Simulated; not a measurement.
**Single-point calculation, with input and output: Ag2IBr**

- system: Ag2IBr (R-3m, 4 atoms in the cell)
- method: DFT, HSE06, plane waves, PAW, no spin polarisation (unnamed code)

The structure was built on a prototype by a generator; it need not be a known phase. The geometry comes from this level: r2SCAN.

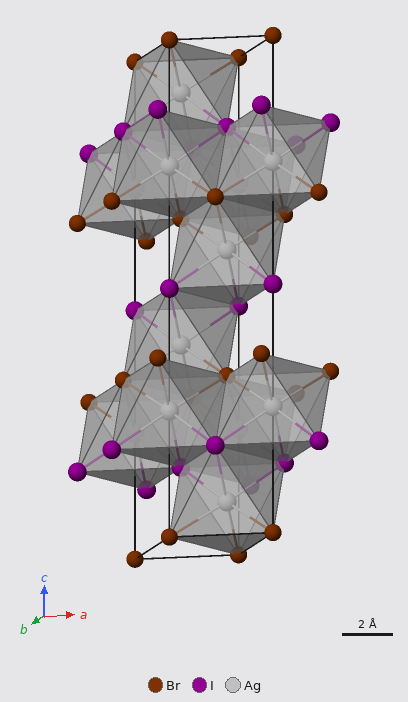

*The structure (polyhedral view of the cell 3 times as large as that of the calculation, set on its symmetry axes, seen at an oblique angle; polyhedra are completed across the faces of the cell).*

## Input file
```yaml
crystal:
  lattice:
    - [2.116976329, 1.2222368534, 6.8204748741]
    - [-2.116976329, 1.2222368534, 6.8204748741]
    - [0.0, -2.4444737068, 6.8204748741]
  atoms:
    - { symbol: Br, position: [1.0, 0.0, 0.0] }
    - { symbol: I, position: [0.5, 0.5, 0.5] }
    - { symbol: Ag, position: [0.2535897722, 0.2535897722, 0.2535897722] }
    - { symbol: Ag, position: [0.7464102278, 0.7464102278, 0.7464102278] }
kpoints:
  mp_grid: { grid: [4, 4, 4] }
  band_path:
    path:
      - [0.0, 0.0, 0.0]
      - [0.5, 0.5, 0.5]
      - [0.811924635, 0.188075365, 0.5]
      - [0.5, -0.188075365, 0.188075365]
      - [0.5, 0.0, 0.0]
      - [0.3440376825, -0.3440376825, 0.0]
      - [0.6559623175, 0.0, 0.3440376825]
      - [0.5, 0.0, 0.5]
    npoints: 1
hamiltonian:
  xc: hse06
scf:
  occupations: { method: fixed }
  n_extra_bands: 5
output:
  forces: true
  stress: true
  eigenvalues: true
```

Machine: 4 threads of AMD EPYC (Zen 3), 189 GiB of memory available, shared host.

Run as:
```bash
dft run input.yaml --threads 4 --pin off --max-ram 5529MiB --backend cpu --events-out ev --progress --plain --runs-dir out
```

## The program's output
```
Warning: output.stress: scf.convergence.dr2_threshold = 1e-7 eV (the SCF's general default) is looser than the 4e-10 eV advised for a printed stress (1e-10 eV for each atom of the cell: 4). What an SCF threshold leaves in a stress goes as its square root, and in the free energy as the threshold itself, and one threshold admits the most on a small cell: of the crystals measured, under no hybrid functional and no lock of the moments, on runs that ended without the residual-converged pass, on stresses that held no estimate of that error, the worst erred by over 100 MPa in a component at 1e-7 eV an atom and by under 5 at 1e-10. Set scf.convergence.dr2_threshold to 4e-10 eV or tighter. The threshold is an SCF's pass mark: one that does not reach it within its budget of iterations ends unconverged, or closes short of it on a stop that the run arms, and scf.convergence.dr2_threshold's page says what that costs each kind of run
Warning: output.stress: scf.exx.energy_threshold = 1e-6 eV is looser than the 4e-8 eV advised for a stress under a hybrid functional (1e-8 eV for each atom of the cell: 4). Every SCF of the exchange loop can meet its threshold on dr2 while the loop round them stops early: no threshold on dr2 bounds what that leaves in the stress. Set scf.exx.energy_threshold to 4e-8 eV or tighter. The threshold is the loop's pass mark: a loop that does not reach it within its budget of cycles ends unconverged, and scf.exx.energy_threshold's page has the law
basis.fft_grid_basis auto: the FFT boxes are laid along the combinations [[1, 0, -1], [0, 1, -1], [0, 0, 1]] of the cell's own vectors, 4.234, 4.234 and 7.245 Å long. The dense box has 30×30×50 points. Along the cell's own vectors, as sized, it would have 50×50×50, 2.78 times as many. Of the 12 symmetry operations that the crystal satisfies within crystal.symmetry.tolerance (time reversal apart; of a slab, those that keep its plane) the dense box along the cell's own vectors carries 12, and the one as laid loses 8 of those. basis.fft_grid_basis: typed keeps the cell's own vectors: state it where this run's energies or levels are differenced outside the engine with another run's, or held beside a run that keeps those vectors.
scf.n_extra_bands = 5 over 31 filled bands (N_el = 62.0): the run solves 36 bands
Engine: dft, x86_64-unknown-linux-gnu
Pseudopotentials: kind: paw
Pseudopotential: Br, paw, valence charge 7, recommended cutoff 420 eV (normal), Br.paw
Pseudopotential: I, paw, valence charge 17, recommended cutoff 420 eV (normal), I.paw
Pseudopotential: Ag, paw, valence charge 19, recommended cutoff 420 eV (normal), Ag.paw
Functional definition: HSE06
  parameter a = 0.25
  parameter omega = 0.11/bohr
  exchange = pbe_x - a*pbe_x_sr(omega) + a*exact_x_sr(omega)
  correlation = pbe_c
davidson cushion auto → on  (no smearing: the cushion is to keep the highest requested band from converging to the state above it; pin scf.eigensolver.cushion to override)
Crystal: 4 atoms, lattice volume = 105.886 Å³
Basis set: ecut = 420 eV, 2057 PW (Γ), FFT grids on a1−a3, a2−a3, a3, exchange–correlation on 60×60×100 points (8 copies of the dense FFT grid, shifted against one another)
Bands: 36, of which v1, the nominal top of the filled ones, is band 31 counted from 1 (30 counted from 0)
Symmetry: 12 space group operations
Space group: R-3m (ITA 166), of the structure as read, at distance tolerance 4.7e-5 Å
k-points: 13 of 64
Non-local potential: Br, projectors of the file, l = 0: 2, l = 1: 2, l = 2: 2
Non-local potential: I, projectors of the file, l = 0: 2, l = 1: 2, l = 2: 2, l = 3: 2
Non-local potential: Ag, projectors of the file, l = 0: 3, l = 1: 2, l = 2: 2, l = 3: 1
PAW form: soft (Blöchl's): semilocal exchange-correlation on the pseudo side does not see the compensation charge
PAW frozen core: Br, regenerated for the run's functional, and the local potential with it (the file was generated under x = pbe(κ = 0.804, μ = 0.2195149727645171), c = pbe(β = 0.06672455060314922))
PAW frozen core: I, regenerated for the run's functional, and the local potential with it (the file was generated under x = pbe(κ = 0.804, μ = 0.2195149727645171), c = pbe(β = 0.06672455060314922))
PAW frozen core: Ag, regenerated for the run's functional, and the local potential with it (the file was generated under x = pbe(κ = 0.804, μ = 0.2195149727645171), c = pbe(β = 0.06672455060314922))
PAW one-centre angular grid: Br, 110 points (default); XC on 64 Gauss nodes
PAW one-centre angular grid: I, 590 points (default); XC on 96 Gauss nodes
PAW one-centre angular grid: Ag, 590 points (default); XC on 96 Gauss nodes
Initial density: superposition of atomic densities (neutral atoms: chi_scale 0, normalization atom), corrected by the library's trained network
Initial wavefunctions: pseudopotential atomic-orbital guess
Functional: x = pbe(κ = 0.804, μ = 0.2195149727645171), c = pbe(β = 0.06672455060314922), warm-up for x = pbe(κ = 0.804, μ = 0.2195149727645171) + 0.25 (exact − pbe) at short range (hse, ω = 0.20786987370883472 Å⁻¹), c = pbe(β = 0.06672455060314922); HSE06 as pw.x's `hse` composes it (authors' and Libxc's form: `xc: wpbeh`)
SCF iter   1: F=—  HF=-25478.125550 eV  |F-HF|=—  |Δ(HF+E_count)|=         —  Δρ=1.60e-3  dr2=2.80e-3  ethr=1.77e-3  ⟨swp⟩=8.2  Hψ=1989  notcnv=0
preconditioner: auto → none  [insulator: Δε(μ)=0.664 eV  Ē_g=8.943 eV  n_scr=28 (ndim 8)  ℏωp=21.7 eV  f_vac=0.039]
iter 2 solved again at ethr=3.92e-7 eV; its pass at ethr=4.51e-6 eV (dr2=2.43e-4 eV) is discarded
SCF iter   2: F=—  HF=-25478.125523 eV  |F-HF|=—  |Δ(HF+E_count)|=   2.67e-5  Δρ=4.34e-4  dr2=2.41e-4  ethr=3.92e-7  ⟨swp⟩=2.5  Hψ=2614  notcnv=0  defer=1
SCF iter   3: F=-25478.125534 eV  HF=-25478.125517 eV  |F-HF|=1.70e-5  |Δ(HF+E_count)|=   5.97e-6  Δρ=1.90e-4  dr2=2.59e-5  ethr=3.89e-7  ⟨swp⟩=3.8  Hψ=1292  notcnv=0
SCF 1 stopped early in 3 iterations: F = -25478.125534 eV  dr2 = 2.59e-5
  greatest PAW one-centre occupation: 1.000 electrons in one spin orbital (limit 2), on the Ag atom at site 3 (counted from 0), in its partial waves of l = 0
Initial density: handed on by an earlier stage of this run
Initial wavefunctions: those handed on with the density
Functional: x = pbe(κ = 0.804, μ = 0.2195149727645171) + 0.25 (exact − pbe) at short range (hse, ω = 0.20786987370883472 Å⁻¹), c = pbe(β = 0.06672455060314922); HSE06 as pw.x's `hse` composes it (authors' and Libxc's form: `xc: wpbeh`)
Exchange kernel: α = 0.2500, screened, ω = 0.2079 Å⁻¹, Wigner–Seitz truncation, v(0) = 1039.7938 eV·Å³, q-mesh 4×4×4, nearest image of the exchange supercell L = 16.94 Å, pair-density grid 25×25×48, without the augmentation charges, whose exchange is taken in its separable form by FFT convolution over the k-point mesh (the finest that the files' search goes to), smooth part of the exact exchange by density-matrix convolution
Frozen-core exchange: fock
SCF iter   1: F=—  HF=-25491.682661 eV  |F-HF|=—  |Δ(HF+E_count)|=         —  Δρ=8.57e-3  dr2=8.02e-2  ethr=4.18e-7  ⟨swp⟩=7.2  Hψ=2417  notcnv=0
preconditioner: auto → none  [insulator: Δε(μ)=1.848 eV  Ē_g=10.775 eV  n_scr=28 (ndim 8)  ℏωp=21.7 eV  f_vac=0.039]
SCF iter   2: F=—  HF=-25491.662577 eV  |F-HF|=—  |Δ(HF+E_count)|=   2.01e-2  Δρ=3.48e-3  dr2=9.58e-3  ethr=4.18e-7  ⟨swp⟩=5.0  Hψ=1878  notcnv=0
SCF iter   3: F=—  HF=-25491.679645 eV  |F-HF|=—  |Δ(HF+E_count)|=   1.71e-2  Δρ=2.02e-3  dr2=3.40e-3  ethr=4.18e-7  ⟨swp⟩=4.2  Hψ=1800  notcnv=0
SCF iter   4: F=—  HF=-25491.678980 eV  |F-HF|=—  |Δ(HF+E_count)|=   6.65e-4  Δρ=7.73e-4  dr2=4.06e-4  ethr=4.18e-7  ⟨swp⟩=3.2  Hψ=1404  notcnv=0
SCF iter   5: F=—  HF=-25491.679639 eV  |F-HF|=—  |Δ(HF+E_count)|=   6.59e-4  Δρ=3.97e-4  dr2=1.50e-4  ethr=4.18e-7  ⟨swp⟩=3.5  Hψ=1328  notcnv=0
SCF iter   6: F=-25491.679597 eV  HF=-25491.679597 eV  |F-HF|=6.83e-8  |Δ(HF+E_count)|=   4.19e-5  Δρ=3.13e-5  dr2=4.36e-6  ethr=2.36e-7  ⟨swp⟩=3.0  Hψ=1225  notcnv=0
SCF 2 stopped early in 6 iterations: F = -25491.679597 eV  dr2 = 4.36e-6
  Residual-converged pass: ⟨swp⟩=4.0  Hψ=1582  notcnv=0  max |occ|·‖R‖ = 5.5e-6 eV (tolerance 6.7e-6 eV)  dr2=4.38e-6  dr2_onsite=8.04e-8  max |Δocc| = 0.0e0
  greatest PAW one-centre occupation: 1.001 electrons in one spin orbital (limit 2), on the Ag atom at site 3 (counted from 0), in its partial waves of l = 1
hybrid outer 1: dexx = +2.247e-2 eV, tail = 5.68e-5 eV
Exchange kernel: α = 0.2500, screened, ω = 0.2079 Å⁻¹, Wigner–Seitz truncation, v(0) = 1039.7938 eV·Å³, q-mesh 4×4×4, nearest image of the exchange supercell L = 16.94 Å, pair-density grid 25×25×48, without the augmentation charges, whose exchange is taken in its separable form by FFT convolution over the k-point mesh (the finest that the files' search goes to), smooth part of the exact exchange by density-matrix convolution
Frozen-core exchange: fock
SCF iter   1: F=—  HF=-25491.679818 eV  |F-HF|=—  |Δ(HF+E_count)|=         —  Δρ=4.93e-5  dr2=9.85e-7  ethr=4.58e-7  ⟨swp⟩=3.2  Hψ=1215  notcnv=0
preconditioner: auto → none  [insulator: Δε(μ)=1.885 eV  Ē_g=10.694 eV  n_scr=28 (ndim 8)  ℏωp=21.7 eV  f_vac=0.043]
SCF iter   2: F=—  HF=-25491.679818 eV  |F-HF|=—  |Δ(HF+E_count)|=   4.84e-8  Δρ=1.69e-5  dr2=1.70e-7  ethr=1.53e-9  ⟨swp⟩=3.8  Hψ=1453  notcnv=0
SCF iter   3: F=—  HF=-25491.679818 eV  |F-HF|=—  |Δ(HF+E_count)|=   1.44e-8  Δρ=4.88e-6  dr2=5.52e-8  ethr=2.12e-10  ⟨swp⟩=3.1  Hψ=1327  notcnv=0
SCF iter   4: F=—  HF=-25491.679819 eV  |F-HF|=—  |Δ(HF+E_count)|=   2.71e-7  Δρ=2.58e-6  dr2=6.63e-9  ethr=3.68e-11  ⟨swp⟩=5.7  Hψ=1597  notcnv=0  defer=1
SCF iter   5: F=-25491.679819 eV  HF=-25491.679819 eV  |F-HF|=4.00e-11  |Δ(HF+E_count)|=   1.43e-9  Δρ=7.34e-7  dr2=4.90e-10  ethr=9.20e-12  ⟨swp⟩=3.0  Hψ=1223  notcnv=0
SCF 3 converged in 5 iterations: F = -25491.679819 eV  dr2 = 4.90e-10
  Residual-converged pass: ⟨swp⟩=3.6  Hψ=1276  notcnv=0  max |occ|·‖R‖ = 6.1e-7 eV (tolerance 6.3e-7 eV)  dr2=4.89e-10  dr2_onsite=6.78e-11  max |Δocc| = 0.0e0
```

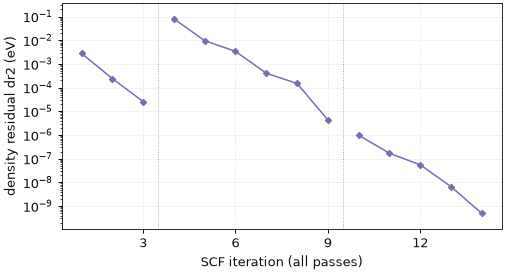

*Convergence of the self-consistent field: density residual dr2 against the SCF iteration. The run starts with a semilocal functional; after that each stretch between dotted lines is one SCF of the hybrid functional between two exact rebuilds of the exchange operator by the outer loop. Early passes are stopped at a loose threshold.*

The passes take 3, 6 and 5 iterations.

```
hybrid outer 2: dexx = +6.562e-7 eV, tail = 3.42e-8 eV, Δε = 2.95e-3 eV (about 7.84e-5 eV left of the loop's levels), ΔF = 1.95e-3 eV/Å (tail 7.45e-4)
the search or the solves at the SCF's close seem to have found levels that the self-consistency loop had missed (the run counts 4). By its estimate they hold under 1e-12 electrons; where the run keeps them, the occupations were computed again with them
NSCF: frozen V_eff on 8 k-points
hybrid SCF converged: 2 outer / 11 inner (+3 warm-up), last move |dexx| = 6.56e-7 eV, tail = 3.42e-8 eV
Stability not checked: this state was not tested for a lower state beside it, because the functional holds exact exchange (a hybrid, or Hartree-Fock), whose exchange loop this test does not read (fock_operator; see scf.lower_state_search)
Free energy (F): -25491.679819 eV
Frozen-core exchange: fock
Harris-Foulkes:  -25491.679819 eV  (|F-HF|=4.00e-11)
Internal energy: -25491.679819 eV  (E = F + TS)
E sigma→0 (E₀):  -25491.679819 eV
Fermi energy:    7.859551 eV
--- Per-component energies (eV) ---
  E_band       = -1207.776091
  E_kinetic    = 1380.468689
  E_local      = -8214.297614  (includes V_loc(G=0)·N_el)
  E_nonlocal   = 148.929478
  E_hartree    = 3797.173831
  E_xc         = -603.622487
  E_vxc        = -553.977932  (∫ρ·V_xc dr)
  E_exx        = -223.995706  (= α·E_x^exact, valence–valence)
  E_paw        = -14820.081747  (= ΣΔE_a)
  E_vpaw       = -1115.257830  (= ΣTr[D̂ρ^β])
  E_aug_tail   = 0.000648  (compensation charges beyond the density's cutoff)
  E_ewald      = -6954.376482
  E_core_change = -1.878430  (= ΣΔE_core)
  E_smearing   = -0.000000  (= −TS)
  E_closure    = 0.000000  (closes the sum)
  Σ components = -25491.679819   (vs F -25491.679819, Δ=0.00e0)
--- Forces (eV/Å), atoms counted from 1 ---
  atom   1  Br     0.00000000     0.00000000     0.00000000
  atom   2  I     -0.00000000     0.00000000     0.00000000
  atom   3  Ag     0.00000000     0.00000000    -0.01531548
  atom   4  Ag    -0.00000000    -0.00000000     0.01531548
  max |Σ_I F_I| component: 5.78e-19 eV/Å
--- Stress (GPa, compression-positive) ---
        0.855009       0.000000       0.000000
        0.000000       0.855009       0.000000
        0.000000      -0.000000       0.755177
  P = ⅓ Tr σ = 0.8217 GPa (8.217 kbar)
--- Band table (eV; the first three rows and the last of 13) ---
  k-point 0: bands = ["-86.9362", "-86.9362", "-49.1693", "-49.1685", "-49.1652", "-49.1652", "-49.1650", "-49.1650", "-39.0445", "-39.0427", "-39.0427", "-39.0256", "-39.0256", "-8.0850", "-5.6190", "2.4469", "3.0826", "3.0826", "4.0901", "4.0901", "4.1425", "4.1425", "4.1588", "4.3896", "4.3896", "4.9087", "6.1090", "6.1090", "6.2628", "7.8596", "7.8596", "9.7451", "12.4975", "14.9628", "14.9628", "15.6883"]
  k-point 1: bands = ["-86.9362", "-86.9362", "-49.1691", "-49.1686", "-49.1653", "-49.1652", "-49.1652", "-49.1650", "-39.0445", "-39.0427", "-39.0427", "-39.0255", "-39.0254", "-7.9761", "-5.4392", "2.8872", "3.2090", "3.2432", "3.4857", "3.8331", "3.9041", "4.1901", "4.2561", "4.3656", "4.3904", "4.9428", "5.2501", "5.8785", "6.1932", "6.7960", "7.3437", "11.9034", "12.6139", "14.6723", "15.4172", "16.2040"]
  k-point 2: bands = ["-86.9362", "-86.9362", "-49.1689", "-49.1686", "-49.1654", "-49.1654", "-49.1652", "-49.1650", "-39.0444", "-39.0427", "-39.0427", "-39.0255", "-39.0252", "-7.8672", "-5.2263", "3.0222", "3.0929", "3.3629", "3.3804", "3.4648", "3.5743", "4.2429", "4.3395", "4.4051", "4.4188", "4.8024", "4.8868", "5.9681", "6.1704", "6.4198", "6.9187", "11.6893", "12.2574", "14.5630", "15.3761", "15.9409"]
  k-point 12: bands = ["-86.9362", "-86.9362", "-49.1692", "-49.1686", "-49.1652", "-49.1652", "-49.1650", "-49.1650", "-39.0446", "-39.0427", "-39.0427", "-39.0256", "-39.0256", "-8.0654", "-5.6732", "3.3774", "3.3774", "3.4253", "3.5969", "3.6171", "3.6171", "4.2347", "4.2347", "4.2825", "4.2825", "4.9516", "5.0799", "6.5845", "6.5845", "7.5262", "7.5262", "11.7039", "12.2116", "15.3159", "16.0658", "16.2236"]
```

## File bands.tsv
```
# k_distance	band_0	band_1	band_2	band_3	band_4	band_5	band_6	band_7	band_8	band_9	band_10	band_11	band_12	band_13	band_14	band_15	band_16	band_17	band_18	band_19	band_20	band_21	band_22	band_23	band_24	band_25	band_26	band_27	band_28	band_29	band_30	band_31	band_32	band_33	band_34	band_35
# fermi_ev = 7.859551
# lock_threshold_ev = 1e-6
# [0, 0, 0] at k_distance = 0.000000
# [0.5, 0.5, 0.5] at k_distance = 0.460612
# [0.811924635, 0.188075365, 0.5] at k_distance = 1.386404
# [0.5, -0.188075365, 0.188075365] at k_distance = 1.712605
# [0.5, 0, 0] at k_distance = 2.270813
# [0.3440376825, -0.3440376825, 0] at k_distance = 2.804661
# [0.6559623175, 0, 0.3440376825] at k_distance = 3.116628
# [0.5, 0, 0.5] at k_distance = 3.579524
# levels_relative_to = fermi_ev
# free_energy_ev = -25491.679819
# largest_residual_norms_ev = 3.656e-5 3.500e-5 9.324e-5 1.341e-4 9.935e-5 9.357e-5 1.026e-4 1.056e-4 4.328e-5 4.262e-5 6.633e-5 3.976e-5 5.645e-5 1.544e-4 2.403e-4 1.156e-3 1.453e-3 1.405e-3 1.201e-3 1.960e-3 3.150e-3 1.663e-3 1.469e-3 1.057e-3 2.885e-3 1.687e-3 2.037e-3 1.334e-3 1.039e-3 1.304e-3 1.431e-3 4.445e-4 1.025e-3 1.294e-3 1.596e-3 9.732e-4
0.000000	-94.795749	-94.795723	-57.028888	-57.028014	-57.024738	-57.024738	-57.024593	-57.024593	-46.904097	-46.902208	-46.902208	-46.885161	-46.885161	-15.944567	-13.478505	-5.412676	-4.776963	-4.776963	-3.769468	-3.769468	-3.717074	-3.717074	-3.700713	-3.469924	-3.469924	-2.950845	-1.750549	-1.750549	-1.596749	0.000000	0.000000	1.885597	4.637948	7.103279	7.103279	7.828751
0.460612	-94.795748	-94.795725	-57.028791	-57.028164	-57.024732	-57.024732	-57.024582	-57.024582	-46.904127	-46.902213	-46.902213	-46.885152	-46.885152	-15.924908	-13.532711	-4.482201	-4.482201	-4.434291	-4.262638	-4.242492	-4.242492	-3.624844	-3.624844	-3.577099	-3.577099	-2.907932	-2.779610	-1.275086	-1.275086	-0.333391	-0.333391	3.844369	4.352059	7.456359	8.206200	8.364003
1.386404	-94.795733	-94.795732	-57.028327	-57.028274	-57.025041	-57.024871	-57.024730	-57.024719	-46.903958	-46.902223	-46.902223	-46.884864	-46.884819	-15.702824	-13.029048	-4.795537	-4.780044	-4.486133	-4.452080	-4.415933	-4.370187	-3.532896	-3.517575	-3.455947	-3.445092	-3.050264	-2.932085	-2.280761	-2.127270	-1.368155	-0.867915	4.196312	4.539420	6.898613	7.289918	8.574457
1.712605	-94.795733	-94.795732	-57.028327	-57.028274	-57.025041	-57.024871	-57.024730	-57.024719	-46.903958	-46.902223	-46.902223	-46.884864	-46.884819	-15.702824	-13.029048	-4.795537	-4.780044	-4.486133	-4.452080	-4.415933	-4.370187	-3.532896	-3.517575	-3.455947	-3.445092	-3.050264	-2.932085	-2.280761	-2.127270	-1.368154	-0.867915	4.196312	4.539420	6.898613	7.289918	8.574457
2.270813	-94.795736	-94.795730	-57.028438	-57.028174	-57.024995	-57.024952	-57.024791	-57.024555	-46.903970	-46.902234	-46.902211	-46.885013	-46.884729	-15.726710	-13.085891	-4.837364	-4.766682	-4.496626	-4.479186	-4.394749	-4.285201	-3.616660	-3.520093	-3.454477	-3.440745	-3.057118	-2.972749	-1.891428	-1.689135	-1.439709	-0.940832	3.829726	4.397827	6.703494	7.516546	8.081329
2.804661	-94.795733	-94.795732	-57.028307	-57.028297	-57.025039	-57.024853	-57.024745	-57.024719	-46.903962	-46.902224	-46.902220	-46.884850	-46.884825	-15.701716	-13.026397	-4.856046	-4.747109	-4.496041	-4.460583	-4.431440	-4.265809	-3.528666	-3.504517	-3.457863	-3.450383	-3.029267	-2.809588	-2.658291	-2.000149	-1.382728	-0.861087	4.130055	4.877437	6.632972	7.311973	8.514604
3.116628	-94.795733	-94.795732	-57.028307	-57.028297	-57.025039	-57.024853	-57.024745	-57.024719	-46.903962	-46.902224	-46.902220	-46.884850	-46.884825	-15.701716	-13.026397	-4.856046	-4.747109	-4.496041	-4.460583	-4.431440	-4.265809	-3.528666	-3.504517	-3.457863	-3.450383	-3.029267	-2.809588	-2.658291	-2.000149	-1.382728	-0.861087	4.130055	4.877437	6.632972	7.311973	8.514604
3.579524	-94.795735	-94.795730	-57.028330	-57.028297	-57.025175	-57.024753	-57.024688	-57.024653	-46.903973	-46.902229	-46.902209	-46.885011	-46.884729	-15.726099	-13.083076	-5.425548	-4.759530	-4.706442	-4.276887	-3.918563	-3.643175	-3.489970	-3.488090	-3.390326	-3.385522	-3.246476	-2.976362	-2.735206	-2.635824	-0.149604	-0.096854	2.240948	4.586834	7.131416	7.181941	7.396248
```

## Results in brief

| quantity | value |
| --- | --- |
| outcome | converged |
| space group (tolerance 0.01 Å) | R-3m (166) |
| electrons treated | 62 |
| free energy | −25491.6798 eV |
| Fermi energy | 7.860 eV |
| gap on the k-point mesh | 1.89 eV |
| pressure | 0.82 GPa |
| largest force (length of the vector) | 0.015 eV/Å |
| wall time | 5.3 min (CPU time 10 min) |
| peak memory | 2 GiB |

Warnings of the run: the exchange loop's threshold is looser than advised for the stress; the SCF threshold is looser than advised for the printed stress.
